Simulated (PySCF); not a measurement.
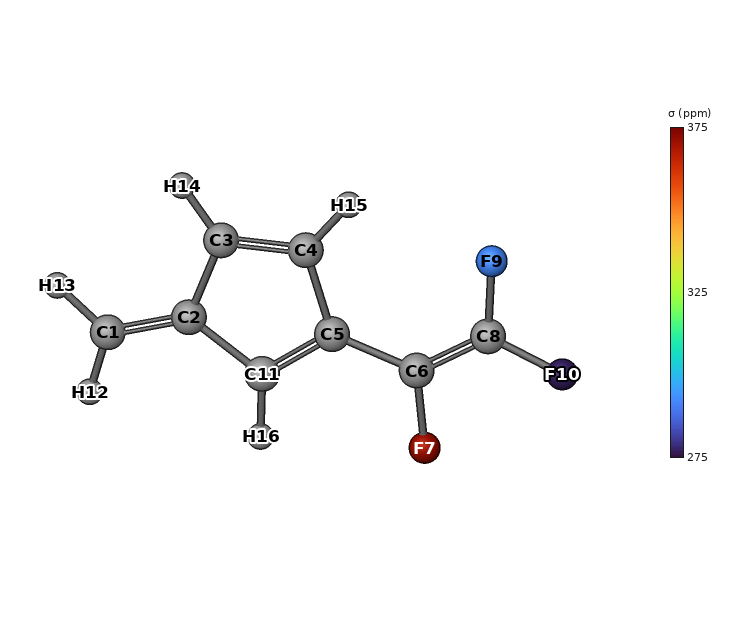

Atoms are coloured by their isotropic NMR shieldings (F only, the others grey). The geometry was computed by an optimisation with PBE0-D3(BJ)/def2-SVP. No frequency run is at hand to confirm it as a minimum. Properties computed with GIAO PBE0/pcSseg-1 NMR shielding, non-relativistic, IEF-PCM cyclohexane (PySCF 2.14.0).

Give the isotropic NMR shieldings of the F atoms atom by atom.

```
atom  σ (ppm)
  F7    370.3
  F9    292.6
 F10    277.2
```

Timing: the PBE0/pcSseg-1 NMR shielding run behind this (16 atoms in its input) took 84 s on one thread of Arm Neoverse N1, with a peak memory of 1.1 GiB. The host was shared with other jobs, which can slow a run.
